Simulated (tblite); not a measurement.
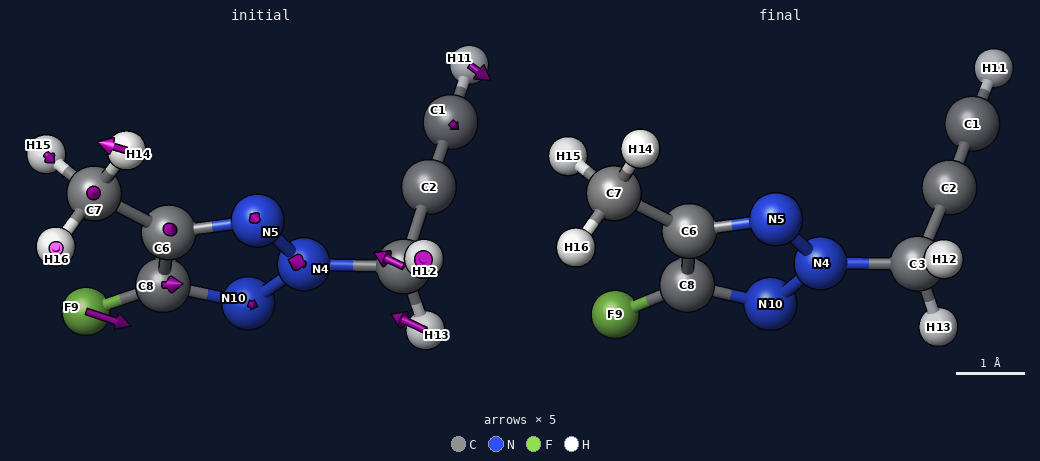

The structure of C6H6FN3 before (left) and after (right) a relaxation, at one scale. The purple arrows give the displacements, magnified 5 times.

The picture is a ball-and-stick view, seen at a tilt.

These are results of tblite, GFN2-xTB geometry optimisation, gas phase, not measurements. 

Q: Describe what moved and what it gained.

A: The largest move after the best rigid fit is that of F9, 0.14 Å. By element the largest moves are F 0.14 Å, H 0.13 Å, C 0.11 Å, N 0.07 Å. Some distances before and after: C3–N4 1.479 → 1.438 Å, C7–H16 1.129 → 1.090 Å, C7–H14 1.125 → 1.086 Å, N5–C6 1.364 → 1.328 Å. Among the angles between lasting bonds that change: C2–C3–N4 103.1° → 110.4°, C3–N4–N10 128.9° → 122.1°, F9–C8–N10 129.2° → 122.6°. After 48 geometry steps the energy has fallen by 47.8 kJ/mol. Cost: 0.3 s on 1 thread of Arm Neoverse V1 (shared host).
